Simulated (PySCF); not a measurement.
SiNH4S: single-point calculation

SiNH4S, multiplicity 2, SMILES N[SiH2][S], computed with RPA (PBE0)/def2-SVP, UKS (PySCF 2.14.0).

The geometry comes from this level: PBE0-D4/def2-TZVP.

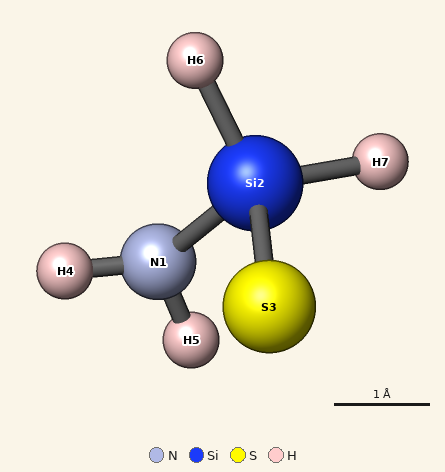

Figure 1. The input geometry (ball-and-stick view, seen at a tilt; atoms are numbered from 1 in the order of the input).

### Input file (job.py)
```python
from pyscf import gto, dft
from pyscf.gw.urpa import URPA

mol = gto.M(
    atom='''
N     -1.408413     0.046676    -1.454333
Si     1.231535    -0.015118     0.452589
S     -0.196909    -0.348277     4.185743
H     -2.536768     1.582835    -1.423720
H     -2.437180    -1.544473    -1.663337
H      2.657900     2.368772     0.084660
H      2.805487    -2.218916    -0.267963
''',
    unit='bohr',
    charge=0,
    spin=1,
    verbose=3,
    max_memory=1860,
    basis='def2-svp',
)

calc0 = dft.UKS(mol, xc='pbe0')
calc0.conv_tol = 0.01
calc0.grids.level = 4
calc0.kernel()

rpa = URPA(calc0, frozen=11)
rpa.kernel()
e_exx = calc0.to_hf().energy_tot(calc0.make_rdm1())
e_final = e_exx + rpa.e_corr
print('E(%s) = %.9f' % ('PBE0', e_final))
```

Hardware: 1 thread of Arm Neoverse V1, 24 GiB of memory available, shared host.

Launched with:
```bash
OMP_NUM_THREADS=1 python job.py
```

### Log
```
WARN: HOMO -0.285418382279954 >= LUMO -0.285418382279953

converged SCF energy = -744.26077807991  <S^2> = 0.75446664  2S+1 = 2.0044617
E(URPA) = -743.04755640147  E_corr = -0.590764851114035  E_hf = -742.456791550356
E(PBE0) = -743.579213458
```

### Summary

```json
{"quantity": "outcome", "value": "converged"}
{"quantity": "total energy", "value": "−743.579213 hartree"}
{"quantity": "SCF energy", "value": "−744.260778 hartree"}
{"quantity": "correlation energy", "value": "−0.590765 hartree"}
{"quantity": "basis functions", "value": "70"}
{"quantity": "⟨S²⟩", "value": "0.754"}
{"quantity": "wall time", "value": "8.4 s"}
{"quantity": "peak memory", "value": "0.36 GiB"}
```
